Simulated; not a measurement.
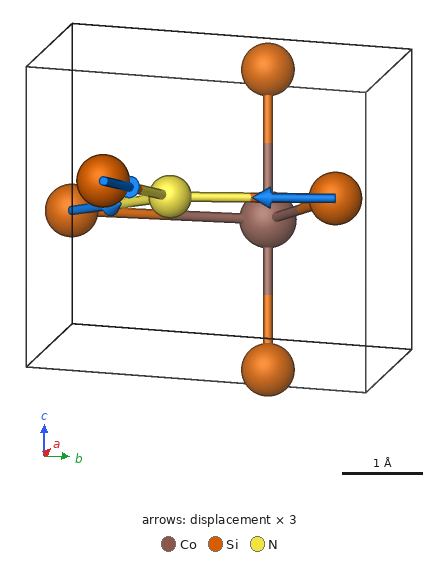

A relaxation of a crystal of CoSi4N (a generated structure, set up in P-6m2) (coarse preliminary run). The starting structure is drawn; blue arrows show the displacements (the part carried along by the change of the cell is left out), 3 times their true length.

Style: ball-and-stick. Shown: the cell of the calculation, from a free direction.

Theory: DFT PBE, scalar-relativistic, plane waves, PAW. Settings: plane-wave cutoff 420 eV; k-point mesh 6 × 6 × 4; occupations gaussian; smearing width 0.1 eV; collinear spin; cell and atoms relaxed; force threshold 0.04 eV/Å; at most 70 steps.

Atoms of which element are displaced furthest, and by how much?

Silicon: up to 0.36 Å, against 0.00 Å for cobalt.

What happened in the run?

The largest moves relative to the cell, 0.36 Å, are those of Si atoms. Co and N stay in place. Cell: a = b 5.283 → 5.268 Å (−0.3 %), c 3.787 → 4.286 Å (+13.2 %). Volume +12.5 %. Near-neighbour distances that change, for instance: Si–Si 3.615 → 2.989 Å, Si–Si 1.668 → 2.279 Å, N–Si 2.087 → 1.726 Å, Co–Si 1.894 → 2.143 Å. Bond angles that change, for instance: Co–Si–Co 156.0° → 171.1°, Co–Si–Si 72.0° → 64.5°, Co–Si–N 78.0° → 85.5°. The space group stays P-6m2 (No. 187). After 7 accepted moves (9 points after the start) the energy has fallen by 16.627 eV per cell of the calculation. The largest force component goes from 40 to 0.0084 eV/Å. Pressure: 60.06 GPa at the start and 0.12 GPa at the end. At 2 points the geometry stayed and the basis and grid were re-selected for the new cell (energy shift of 42.4 meV per cell of the calculation at most each time). The program noted that the starting moments weren't kept.

Limits of the set-up: the k-point mesh may be coarse for a cell with partly filled bands.

The PBE cell relaxation behind this (6 atoms in its input) took 1.7 min of wall time on one thread of Intel Xeon Platinum 8581C (Emerald Rapids), with a peak memory of 0.44 GiB. Command: `dft run input.yaml --threads 1 --pin off --max-ram 2560MiB --backend cpu --events-out ev --progress --plain --runs-dir out`. The host was shared, so the time is rough. The program was a development build.
